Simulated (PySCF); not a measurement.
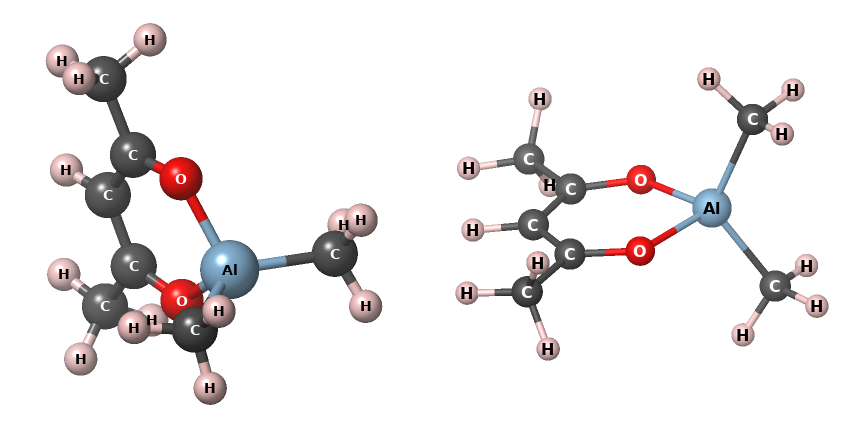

The same structure drawn twice, from different directions.

Computed geometry: PBE0-D3(BJ)/def2-SVP optimisation. No frequency run is at hand to confirm it as a minimum.

What does the picture show?

It has 23 atoms: 7 carbon, 13 hydrogen, 1 aluminium and 2 oxygen (C7H13AlO2). Coordination, clear cases only: 4 C tetrahedral; 2 O bent; 3 C trigonal planar.

Cost: the PBE0-D3(BJ)/def2-SVP geometry optimisation behind this (23 atoms in its input) took 1.8 min of wall time on 2 threads of Intel Xeon 6975P-C, with a peak memory of 1 GiB. The host was shared with other jobs, which can slow a run.
